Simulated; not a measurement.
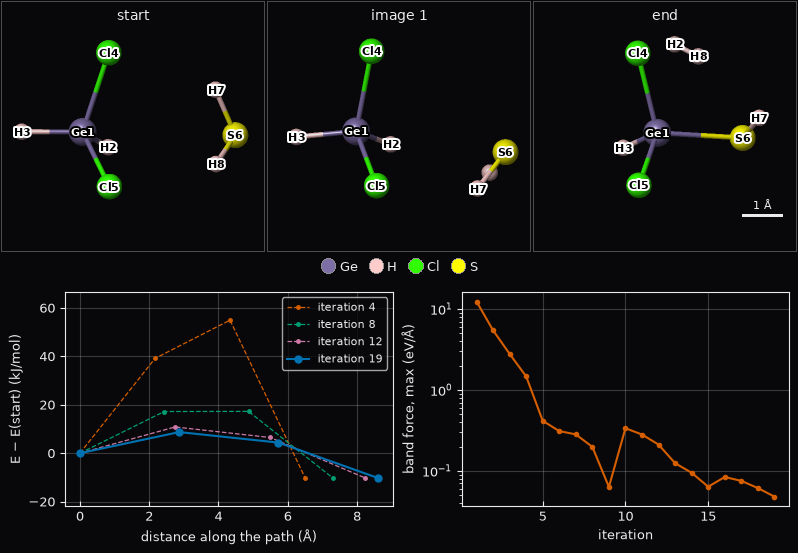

A search for the minimum-energy path of GeH₄SCl₂, made up at the start of GeH$_{2}$Cl$_{2}$ and H2S by the nudged elastic band. Images are numbered from 0 (start) to 3 (end). The plot follows the band through its iterations. The picture is a ball-and-stick view, seen at a tilt.

The calculation used RKS B3LYP-D4/def2-SVP.

The input:
```yaml
crystal:
  periodic: [false, false, false]
  atoms:
    - { symbol: Ge, position_ang: [0.398008, 0.010098, -0.139684] }
    - { symbol: H, position_ang: [0.401692, 0.43687, 1.328148] }
    - { symbol: H, position_ang: [1.748102, 0.060228, -0.866974] }
    - { symbol: Cl, position_ang: [-0.972943, 1.284096, -1.244365] }
    - { symbol: Cl, position_ang: [-0.330811, -2.032505, -0.281427] }
    - { symbol: S, position_ang: [-2.888098, -0.040743, 1.891796] }
    - { symbol: H, position_ang: [-2.962805, 0.616053, 0.712077] }
    - { symbol: H, position_ang: [-2.594844, -1.206895, 1.273128] }
basis:
  gaussian: { orbitals: def2-SVP }
hamiltonian:
  xc: b3lyp
  dispersion: d4
neb:
  order_check: false
  images: 2
  f_tol: 0.05
  max_iterations: 60
  climbing: false
  final_atoms:
    - { symbol: Ge, position_ang: [-0.60053889, -0.64309064, -0.4377221] }
    - { symbol: H, position_ang: [0.12490163, 1.58645849, 2.57313605] }
    - { symbol: H, position_ang: [0.7413472, -0.89754669, 0.25977704] }
    - { symbol: Cl, position_ang: [-0.68097661, 1.38756028, -1.1873582] }
    - { symbol: Cl, position_ang: [-0.77800792, -1.94075063, -2.1644073] }
    - { symbol: S, position_ang: [-2.26174139, -1.00293356, 0.99436979] }
    - { symbol: H, position_ang: [-3.21264505, -0.57309448, 0.1322698] }
    - { symbol: H, position_ang: [-0.53403798, 1.21059924, 2.50263392] }
  initial_path:
    images:
      - { positions_ang: [[0.398008, 0.010098, -0.139684], [0.401692, 0.43687, 1.328148], [1.748102, 0.060228, -0.866974], [-0.972943, 1.284096, -1.244365], [-0.330811, -2.032505, -0.281427], [-2.888098, -0.040743, 1.891796], [-2.962805, 0.616053, 0.712077], [-2.594844, -1.206895, 1.273128]] }
      - { positions_ang: [[0.12235308, -0.04216889, -0.08158226], [0.19058586, 0.21317871, 1.6675226], [1.52652898, -0.09725215, -0.71431597], [-1.01099114, 1.56963895, -1.01594435], [-0.88756829, -1.93942732, -0.47438865], [-2.5545289, 0.05674009, 1.20826839], [-3.13186565, -0.32926145, 0.36784675], [-1.45621292, -0.30424595, 1.71529249]] }
      - { positions_ang: [[-0.21049589, -0.25989843, -0.1809283], [0.0983224, 0.59637487, 2.08251861], [1.19094404, -0.41651038, -0.33873229], [-0.91366901, 1.60412704, -0.99694208], [-1.03663393, -1.90884254, -1.10204875], [-2.34574337, -0.26399009, 0.90912632], [-3.21514567, -0.72564394, 0.17457768], [-0.76927758, 0.50158547, 2.1251278]] }
      - { positions_ang: [[-0.60053889, -0.64309064, -0.4377221], [0.12490163, 1.58645849, 2.57313605], [0.7413472, -0.89754669, 0.25977704], [-0.68097661, 1.38756028, -1.1873582], [-0.77800792, -1.94075063, -2.1644073], [-2.26174139, -1.00293356, 0.99436979], [-3.21264505, -0.57309448, 0.1322698], [-0.53403798, 1.21059924, 2.50263392]] }
```

Command:
```bash
dft run input.yaml --threads 2 --pin off --max-ram 3072MiB --backend cpu --events-out ev --progress --plain --runs-dir out
```

### Judge this run.

The run is converged, with reservations. The band converged in 19 iterations. The largest component of the band force went from 12 to 0.048 eV/Å. No image climbed, so unless symmetry puts the highest image on the saddle point, the true maximum along this path can be higher. So few images resolve the path coarsely. The first iteration put the highest image at 362.4 kJ/mol. The highest point, image 1, lies 8.7 kJ/mol above the start and 18.9 kJ/mol above the end; the end is at −10.2 kJ/mol relative to the start.

Limits of the set-up: the start holds two separate molecules, 2.9 Å apart at their closest, whose relative position is a soft coordinate.

Cost: the B3LYP-D4/def2-SVP path search behind this (8 atoms in its input) took 2.5 min (wall time) on 2 threads of Intel Xeon Platinum 8259CL (Skylake/Cascade Lake), with a peak memory of 0.31 GiB. The host was shared with other jobs. The program was a development build.
